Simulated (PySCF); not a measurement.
C$_{4}$H$_{9}$F$_{3}$Si

The calculation's input:

```
{"job": {"kind": "nmr", "xc": "PBE0", "basis": "pcSseg-1"}, "charge": 0, "multiplicity": 1}
C     -2.289489     0.189233     0.616212
C     -1.604324     0.132789    -0.740375
C     -0.193116    -0.419515    -0.639144
F      0.368777    -0.411147    -1.899348
F     -0.247730    -1.755920    -0.312888
Si     1.048308     0.446483     0.576982
C      2.751850    -0.258216     0.065543
F      3.742091     0.275230     0.867308
H     -1.786542     0.894767     1.273793
H     -2.278389    -0.792089     1.083693
H     -3.322827     0.503803     0.497792
H     -2.173405    -0.504512    -1.422461
H     -1.535416     1.128730    -1.180445
H      0.709373     0.049303     1.941685
H      0.974144     1.888216     0.341496
H      3.020446    -0.010943    -0.965836
H      2.809254    -1.344182     0.185005
```

Command:

```sh
OMP_NUM_THREADS=1 python probes_run.py task.json out
```

Geometry: GFN2-xTB.

These are results of PBE0/pcSseg-1, SCF density, gas phase, non-relativistic in PySCF 2.14.0, not measurements.

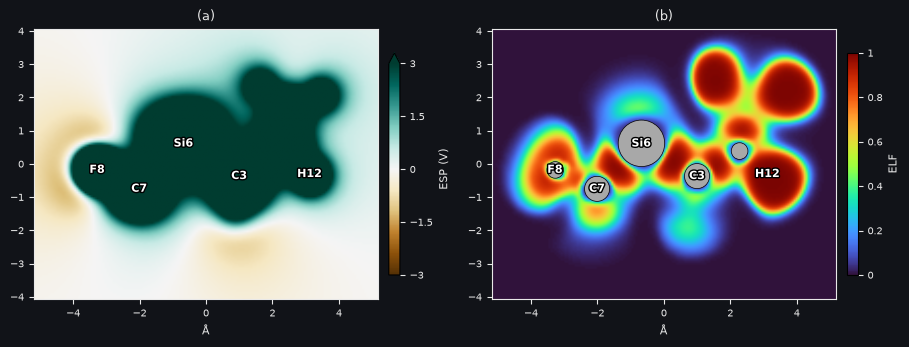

Figure 1. (a) molecular electrostatic potential; (b) electron localisation function on the plane of atoms Si6, C7 and F8. Grey discs cover the atomic cores in the ELF map.

Q: Read the bonding off the picture.

A: The section cuts through C, Si, F and H sites. C–F (1.38 Å): the ELF peaks at about 0.85 between the atoms: a shared but strongly polarised pair. C–Si (1.91 Å): the ELF peaks at about 1 between the atoms (a shared electron pair). The ELF also peaks beside F8, away from the bonds: lone-pair regions. In this plane, outside the dense part of the molecule, the potential is most negative (−1.2 V) near F8.

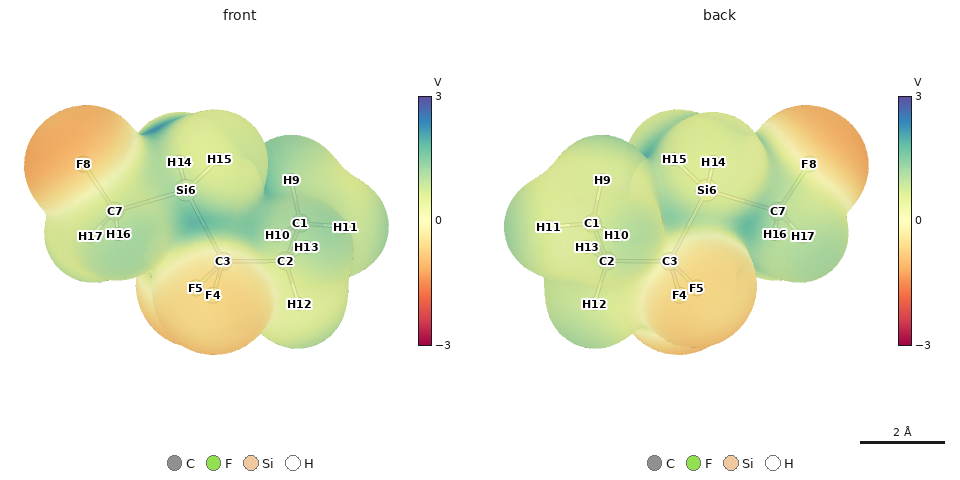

Figure 2. The molecular electrostatic potential painted on the density surface at 0.004 e/bohr³, seen from the front and from behind; the colour scale runs from red (negative) to blue (positive).

Q: Where is the surface potential most negative and most positive?

A: The most negative region (about −1.2 V) lies over F8, the most positive (about +2.1 V) over Si6.

Q: What dipole moment does the calculation give?

A: Its dipole moment is 2.33 D.

The PBE0/pcSseg-1 NMR shielding run behind this (17 atoms in its input) took 57 s on one thread of Arm Neoverse N1, with a peak memory of 0.97 GiB. The host was shared, so the time is rough.
